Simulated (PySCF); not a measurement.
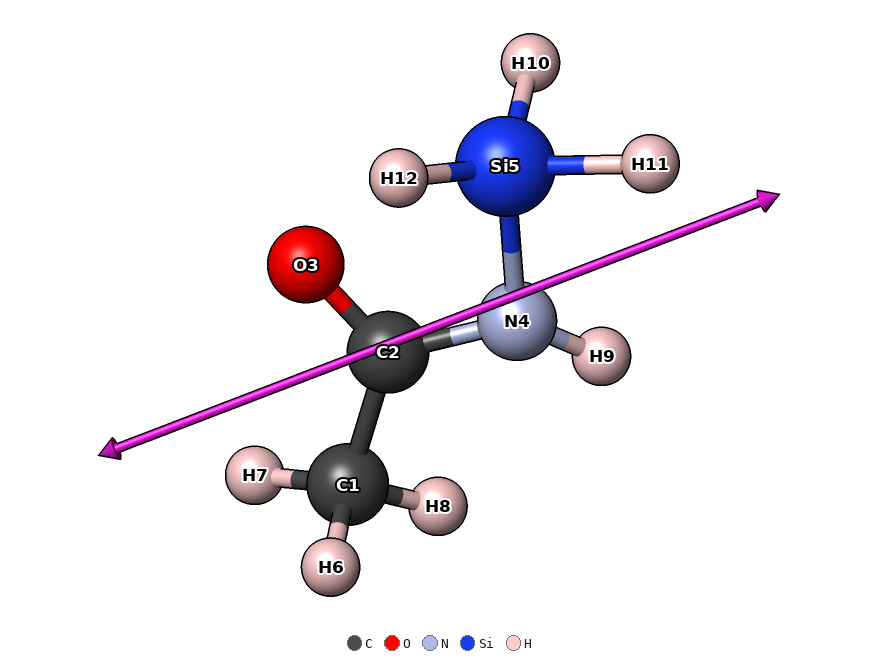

The double arrow shows the direction of the transition dipole to excited singlet state 4 (its length means nothing). Geometry: a distorted geometry made from a computed GFN2-xTB structure, not a minimum. Method: TDDFT PBE0/def2-SVPD, vertical, gas phase, core orbitals frozen in the response (PySCF 2.14.0).

**How is the transition polarised?**

Nearly parallel to the C2–N4 bond.

**Give its energy, strength and character.**

6.47 eV (192 nm), oscillator strength 0.077, mainly HOMO−1 → LUMO (weight 0.63); transition dipole 1.77 D.

The TDDFT PBE0/def2-SVPD run behind this (12 atoms in its input) took 15 s of wall time on one thread (processor not recorded).
